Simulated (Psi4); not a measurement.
**Excited-state calculation, with input and output: C3H2N**

The run: excited-state calculation of C3H2N, multiplicity 2. Method and program: TDA (KMLYP)/6-31G*, UKS, sfX2C (Psi4 1.11).

The geometry comes from this level: GFN2-xTB.

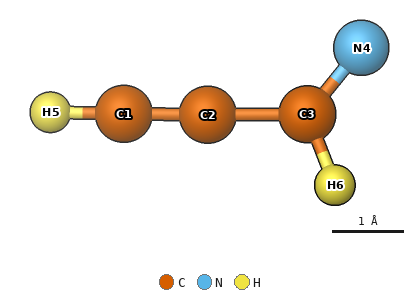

*The input geometry (ball-and-stick view, seen at a tilt; atoms are numbered from 1 in the order of the input).*

Bond lengths as drawn: C–C 1.20 to 1.42 Å, C–H 1.05 to 1.10 Å and C–N 1.23 Å.

**Input file (run.py)**
```python
import psi4

psi4.set_memory('1600 MB')
psi4.set_num_threads(1)
psi4.set_output_file('c3h2n.out', False)

molecule = psi4.geometry("""
0 2
C      1.037570    -0.555660    -0.979260
C      0.219620    -0.118800    -0.217820
C     -0.744390     0.382350     0.702250
N     -1.463420    -0.243910     1.472710
H      1.746480    -0.949390    -1.646080
H     -0.795850     1.485420     0.668190
""")

psi4.set_options({
    'basis': '6-31G*',
    'reference': 'uks',
    'scf_type': 'cd',
    'save_jk': True,
    'relativistic': 'x2c',
})

from psi4.driver.procrouting.response.scf_response import tdscf_excitations
e, wfn = psi4.energy("KMLYP", return_wfn=True)
states = tdscf_excitations(wfn, states=4, tda=True)
for k, s in enumerate(states, 1):
    print(f"root {k}: {s['EXCITATION ENERGY'] * 27.211386:.4f} eV  f = {s['OSCILLATOR STRENGTH (LEN)']:.4f}  {s['SYMMETRY']}")
print(f'KMLYP energy: {e:.10f} Eh')
for k, v in sorted(psi4.core.scalar_variables().items()):
    print(f'{k:45s} {v:18.10f}')
```

Machine: 1 thread of Intel Xeon (Granite Rapids), 16 GiB of memory available, shared host.

Command:
```bash
python run.py
```

**Output**
```
Psi4 1.11 release

Relativistic analytic gradients are not implemented yet, re-routing to finite differences.

   => Loading Basis Set <=

    Name: 6-31G*
    Role: ORBITAL
    Keyword: BASIS

         ---------------------------------------------------------
                                   SCF
                              UKS Reference
                        1 Threads,   1525 MiB Core
         ---------------------------------------------------------

  ==> Geometry <==

    Molecular point group: c1
    Full point group: C1

    Geometry (in Angstrom), charge = 0, multiplicity = 2:

       Center              X                  Y                   Z               Mass
    ------------   -----------------  -----------------  -----------------  -----------------
         C            1.294798720786    -0.433000602973    -1.242606811009    12.000000000000
         C            0.476848720786     0.003859397027    -0.481166811009    12.000000000000
         C           -0.487161279214     0.505009397027     0.438903188991    12.000000000000
         N           -1.206191279214    -0.121250602973     1.209363188991    14.003074004430
         H            2.003708720786    -0.826730602973    -1.909426811009     1.007825032230
         H           -0.538621279214     1.608079397027     0.404843188991     1.007825032230

  Running in c1 symmetry.

  Rotational constants: A =      2.48848  B =      0.16793  C =      0.15732 [cm^-1]
  Rotational constants: A =  74602.87384  B =   5034.52909  C =   4716.30448 [MHz]
  Nuclear repulsion =   83.731757509913436

  Charge       = 0
  Multiplicity = 2
  Electrons    = 27
  Nalpha       = 14
  Nbeta        = 13

  ==> Algorithm <==

  SCF Algorithm Type is CD.
  DIIS enabled.
  MOM disabled.
  Fractional occupation disabled.
  Guess Type is SAD.
  Energy threshold   = 1.00e-06
  Density threshold  = 1.00e-06
  Integral threshold = 1.00e-12

  ==> Primary Basis <==

  Basis Set: 6-31G*
    Blend: 6-31G*
    Number of shells: 28
    Number of basis functions: 64
    Number of Cartesian functions: 64
    Spherical Harmonics?: false
    Max angular momentum: 2

  ==> DFT Potential <==

   => LibXC <=

    Version 7.1.2

   => Composite Functional: KMLYP <=

    KMLYP Hyb-GGA Exchange-Correlation Functional

    Deriv               =              1
    GGA                 =           TRUE
    Meta                =          FALSE

    Exchange Hybrid     =           TRUE
    MP2 Hybrid          =          FALSE

   => Exchange Functionals <=

    0.4430   Slater exchange

   => Exact (HF) Exchange <=

    0.5570               HF

   => Correlation Functionals <=

    0.5520   Vosko, Wilk & Nusair (VWN5_RPA)
    0.4480   Lee, Yang & Parr

   => LibXC Density Thresholds  <==

    XC_HYB_GGA_XC_KMLYP:  1.00E-15

   => Molecular Quadrature <=

    Radial Scheme          =       TREUTLER
    Pruning Scheme         =           NONE
    Nuclear Scheme         =       TREUTLER

    Blocking Scheme        =         OCTREE
    BS radius alpha        =              1
    Pruning alpha          =              1
    Radial Points          =             75
    Spherical Points       =            302
    Total Points           =         128047
    Total Blocks           =           1031
    Max Points             =            256
    Max Functions          =             64
    Weights Tolerance      =       1.00E-15

   => Loading Basis Set <=

    Name: (6-31G* AUX)
    Role: DECON
    Keyword: BASIS_RELATIVISTIC

  ==> Integral Setup <==

  ==> CDJK: Cholesky-decomposed J/K Matrices <==

    J tasked:                     Yes
    K tasked:                     Yes
    wK tasked:                     No
    Integrals threads:              1
    Memory [MiB]:                 935
    Algorithm:                   Core
    Integral Cache:              NONE
    Schwarz Cutoff:             1E-12
    Cholesky tolerance:      1.00E-04
    No. Cholesky vectors:         261

  Cached 100.0% of DFT collocation blocks in 0.204 [GiB].

 OEINTS: Using relativistic (X2C) overlap, kinetic, and potential integrals.
         ------------------------------------------------------------
         Spin-Free X2C Integrals at the One-Electron Level (SFX2C-1e)
         ------------------------------------------------------------

  ==> X2C Options <==

    Computational Basis: 6-31G*
    X2C Basis: (6-31G* AUX)
    The X2C Hamiltonian will be computed in the X2C Basis

    Comparing only 64 out of 120 elements of H_Dirac

    The 1-norm of |H_X2C - H_Dirac| is: 25.018442926917

    WARNING: The X2C and Dirac Hamiltonians have substatially different eigenvalues!
             This is probably caused by the recontraction of the basis set.

  Minimum eigenvalue in the overlap matrix is 4.3312717663E-04.
  Reciprocal condition number of the overlap matrix is 6.7303966614E-05.
    Using symmetric orthogonalization.

  ==> Pre-Iterations <==

  SCF Guess: Superposition of Atomic Densities via on-the-fly atomic UHF (no occupation information).

   -------------------------
    Irrep   Nso     Nmo
   -------------------------
     A         64      64
   -------------------------
    Total      64      64
   -------------------------

  ==> Iterations <==

                        Total Energy        Delta E     RMS |[F,P]|

   @UKS iter SAD:  -168.93340550879677   -1.68933e+02   0.00000e+00
   @UKS iter   1:  -169.71116942182925   -7.77764e-01   6.30036e-03 DIIS/ADIIS
   @UKS iter   2:  -169.76877534938654   -5.76059e-02   4.58704e-03 DIIS/ADIIS
   @UKS iter   3:  -169.80639272467906   -3.76174e-02   1.30576e-03 DIIS/ADIIS
   @UKS iter   4:  -169.80983191938856   -3.43919e-03   4.36416e-04 DIIS/ADIIS
   @UKS iter   5:  -169.81049543947043   -6.63520e-04   2.23157e-04 DIIS/ADIIS
   @UKS iter   6:  -169.81067589777467   -1.80458e-04   1.04046e-04 DIIS/ADIIS
   @UKS iter   7:  -169.81078528284490   -1.09385e-04   6.48148e-05 DIIS
   @UKS iter   8:  -169.81086261339615   -7.73306e-05   4.37172e-05 DIIS
   @UKS iter   9:  -169.81092070537244   -5.80920e-05   2.01779e-05 DIIS
   @UKS iter  10:  -169.81093343840769   -1.27330e-05   9.05395e-06 DIIS
   @UKS iter  11:  -169.81093528935097   -1.85094e-06   4.82556e-06 DIIS
   @UKS iter  12:  -169.81093580052485   -5.11174e-07   2.24263e-06 DIIS
   @UKS iter  13:  -169.81093591737755   -1.16853e-07   8.75369e-07 DIIS
  Energy and wave function converged.

  ==> Post-Iterations <==

   Electrons on quadrature grid:
      Nalpha   =   13.9999983693 ; deviation = -1.631e-06
      Nbeta    =   12.9999977816 ; deviation = -2.218e-06
      Ntotal   =   26.9999961509 ; deviation = -3.849e-06

   @Spin Contamination Metric:   2.941524574E-02
   @S^2 Expected:                7.500000000E-01
   @S^2 Observed:                7.794152457E-01
   @S   Expected:                5.000000000E-01
   @S   Observed:                5.000000000E-01

    Orbital Energies [Eh]
    ---------------------

    Alpha Occupied:

       1A    -14.909415     2A    -10.704361     3A    -10.665626
       4A    -10.659717     5A     -1.119339     6A     -0.931500
       7A     -0.790746     8A     -0.665337     9A     -0.628704
      10A     -0.517077    11A     -0.483874    12A     -0.386637
      13A     -0.380955    14A     -0.373252

    Alpha Virtual:

      15A     -0.012733    16A      0.072476    17A      0.155530
      18A      0.174010    19A      0.177574    20A      0.347515
      21A      0.370238    22A      0.481238    23A      0.537483
      24A      0.565751    25A      0.591682    26A      0.652894
      27A      0.676597    28A      0.732060    29A      0.782087
      30A      0.794357    31A      0.822357    32A      0.841059
      33A      0.847773    34A      0.904360    35A      0.926418
      36A      1.024841    37A      1.131122    38A      1.305573
      39A      1.364260    40A      1.416769    41A      1.530990
      42A      1.597243    43A      1.614804    44A      1.643463
      45A      1.713439    46A      1.779523    47A      1.868900
      48A      1.939270    49A      2.005984    50A      2.041943
      51A      2.085105    52A      2.239885    53A      2.343452
      54A      2.521128    55A      2.538979    56A      2.775258
      57A      2.872002    58A      2.909106    59A      3.120741
      60A      3.524903    61A      3.813066    62A      4.194006
      63A      4.391392    64A      4.867047

    Beta Occupied:

       1A    -14.883378     2A    -10.708831     3A    -10.663012
       4A    -10.659787     5A     -1.069811     6A     -0.923835
       7A     -0.771889     8A     -0.657579     9A     -0.595029
      10A     -0.477986    11A     -0.473313    12A     -0.380809
      13A     -0.362803

    Beta Virtual:

      14A     -0.041052    15A      0.000843    16A      0.078676
      17A      0.154984    18A      0.175746    19A      0.183655
      20A      0.358295    21A      0.380813    22A      0.480695
      23A      0.551379    24A      0.561493    25A      0.598031
      26A      0.647915    27A      0.689927    28A      0.757192
      29A      0.785170    30A      0.799509    31A      0.835380
      32A      0.871143    33A      0.879264    34A      0.913731
      35A      0.950542    36A      1.028280    37A      1.138806
      38A      1.309258    39A      1.379978    40A      1.419272
      41A      1.536468    42A      1.601589    43A      1.615936
      44A      1.648467    45A      1.723056    46A      1.823024
      47A      1.919786    48A      1.971743    49A      2.012170
      50A      2.054811    51A      2.096227    52A      2.244561
      53A      2.348355    54A      2.536806    55A      2.546562
      56A      2.783755    57A      2.888827    58A      2.911436
      59A      3.128822    60A      3.528610    61A      3.844138
      62A      4.193115    63A      4.389275    64A      4.869904

    Final Occupation by Irrep:
              A
    DOCC [    13 ]
    SOCC [     1 ]
    NA   [    14 ]
    NB   [    13 ]

  @UKS Final Energy:  -169.81093591737755

   => Energetics <=

    Nuclear Repulsion Energy =             83.7317575099134359
    One-Electron Energy =                -393.7645389471885551
    Two-Electron Energy =                 150.9616397885530432
    DFT Exchange-Correlation Energy =     -10.7397942686554959
    Empirical Dispersion Energy =           0.0000000000000000
    VV10 Nonlocal Energy =                  0.0000000000000000
    Total Energy =                       -169.8109359173775488

  UHF NO Occupations:
  HONO-2 :   12  A 1.9988012
  HONO-1 :   13  A 1.9886922
  HONO-0 :   14  A 1.0000000
  LUNO+0 :   15  A 0.0113078
  LUNO+1 :   16  A 0.0011988
  LUNO+2 :   17  A 0.0009119
  LUNO+3 :   18  A 0.0007679

Computation Completed

Properties will be evaluated at   0.000000,   0.000000,   0.000000 [a0]

Properties computed using the SCF density matrix

 Multipole Moments:

 ------------------------------------------------------------------------------------
     Multipole            Electronic (a.u.)      Nuclear  (a.u.)        Total (a.u.)
 ------------------------------------------------------------------------------------

 L = 1.  Multiply by 2.5417464519 to convert [e a0] to [Debye]
 Dipole X            :         -0.7035319            1.3769782            0.6734463
 Dipole Y            :         -0.3194653            0.7328428            0.4133775
 Dipole Z            :          0.7124993           -1.4140138           -0.7015145
 Magnitude           :                                                    1.0566615

 ------------------------------------------------------------------------------------

	total time  =          4 seconds =       0.07 minutes

******************************************************************************************
**********                               WARNING                                **********
**********       The names of excited state variables changed between 1.5       **********
**********     and 1.6. For a quick solution, remove the symmetry specifier     **********
**********   from the variable name. For full details, see 'Notes on Psivars'   **********
**********                        in the documentation.                         **********
******************************************************************************************

         ---------------------------------------------------------
                         TDSCF excitation energies
         ---------------------------------------------------------

  ==> Options <==

     Residual threshold  : 1.0000e-04
     Initial guess       : denominators
     Reference           : UHF
     Solver type         : TDA (Davidson)

  ==> Requested Excitations <==

      4 singlet states with A symmetry

  ==> Seeking the lowest 4 singlet states with A symmetry

                         Generalized Davidson Solver

  ==> Options <==

    Max number of iterations        = 60
    Eigenvector tolerance           = 1.0000e-04
    Max number of expansion vectors = 800

  => Iterations <=
                           Max[D[value]]     Max[|R|]   # vectors
  DavidsonSolver iter   1:   1.93501e-01  1.15210e-01     16
  DavidsonSolver iter   2:   1.90099e-02  2.22321e-02     20
  DavidsonSolver iter   3:   4.00811e-04  5.46663e-03     24
  DavidsonSolver iter   4:   4.54006e-05  2.46833e-03     28
  DavidsonSolver iter   5:   7.28059e-06  6.64836e-04     32
  DavidsonSolver iter   6:   4.05614e-07  1.45279e-04     36
  DavidsonSolver iter   7:   1.67700e-08  7.06507e-05     38      Converged

******************************************************************************************
**********                               WARNING                                **********
**********  Length-gauge rotatory strengths are **NOT** gauge-origin invariant  **********
******************************************************************************************

                                    Excitation Energy         Total Energy        Oscillator Strength             Rotatory Strength
     #   Sym: GS->ES (Trans)        au              eV              au          au (length)    au (velocity)    au (length)    au (velocity)
    ---- -------------------- --------------- --------------- --------------- --------------- --------------- --------------- ---------------
     1        A->A (1 A)       0.13534         3.68268        -169.67560       0.0001          0.0000          0.0005         -0.0002
     2        A->A (1 A)       0.15744         4.28421        -169.65349       0.0001          0.0000         -0.0000         -0.0000
     3        A->A (1 A)       0.16255         4.42322        -169.64839       0.0033          0.0001         -0.0001         -0.0001
     4        A->A (1 A)       0.17729         4.82432        -169.63365       0.0000          0.0000          0.0005          0.0001

Contributing excitations
Only contributions with abs(coeff) > 1.00e-01 will be printed:

Excited State    1 (1 A):   0.13534 au   336.67 nm f = 0.0001
Alpha orbitals:
  Sums of squares: Xssq =  5.722573e-02
     12a (a) ->  15a (a)   -0.160713 ( 2.583%)
     13a (a) ->  15a (a)   -0.161931 ( 2.622%)
Beta orbitals:
  Sums of squares: Xssq =  9.427743e-01
     11a (b) ->  14a (b)    0.474397 (22.505%)
     13a (b) ->  14a (b)   -0.840432 (70.633%)

Excited State    2 (1 A):   0.15744 au   289.40 nm f = 0.0001
Alpha orbitals:
  Sums of squares: Xssq =  5.050434e-01
     11a (a) ->  15a (a)   -0.124946 ( 1.561%)
     11a (a) ->  18a (a)   -0.138395 ( 1.915%)
     14a (a) ->  15a (a)    0.671887 (45.143%)
Beta orbitals:
  Sums of squares: Xssq =  4.949566e-01
     11a (b) ->  18a (b)    0.147156 ( 2.165%)
     13a (b) ->  15a (b)   -0.663685 (44.048%)

Excited State    3 (1 A):   0.16255 au   280.30 nm f = 0.0033
Alpha orbitals:
  Sums of squares: Xssq =  5.963858e-03
Beta orbitals:
  Sums of squares: Xssq =  9.940361e-01
     10a (b) ->  14a (b)    0.868541 (75.436%)
     10a (b) ->  16a (b)    0.104836 ( 1.099%)
     12a (b) ->  14a (b)   -0.456390 (20.829%)

Excited State    4 (1 A):   0.17729 au   257.00 nm f = 0.0000
Alpha orbitals:
  Sums of squares: Xssq =  9.419127e-01
     12a (a) ->  15a (a)    0.650458 (42.310%)
     12a (a) ->  18a (a)    0.152211 ( 2.317%)
     13a (a) ->  15a (a)    0.680505 (46.309%)
     13a (a) ->  18a (a)    0.151879 ( 2.307%)
Beta orbitals:
  Sums of squares: Xssq =  5.808733e-02
     13a (b) ->  14a (b)   -0.220302 ( 4.853%)

******************************************************************************************
**********                               WARNING                                **********
**********       The names of excited state variables changed between 1.5       **********
**********     and 1.6. For a quick solution, remove the symmetry specifier     **********
**********   from the variable name. For full details, see 'Notes on Psivars'   **********
**********                        in the documentation.                         **********
******************************************************************************************
```

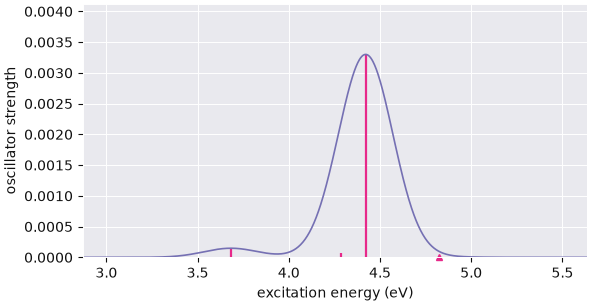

*Computed excitations as sticks (degenerate states added up, dark ones marked on the axis), with a Gaussian envelope of 0.35 eV full width at half maximum, scaled to the tallest.*

Of the 4 states the lowest lies at 3.68 eV (f = 0.000); the strongest line is at 4.42 eV, or 280 nm (f = 0.003).

**Key numbers**

```json
{"quantity": "outcome", "value": "converged"}
{"quantity": "total energy", "value": "−169.810936 hartree"}
{"quantity": "basis functions", "value": "64"}
{"quantity": "⟨S²⟩", "value": "0.779"}
{"quantity": "dipole moment", "value": "2.69 D"}
{"quantity": "lowest excitation", "value": "3.68 eV"}
{"quantity": "wall time", "value": "12 s"}
{"quantity": "peak memory", "value": "0.43 GiB"}
```
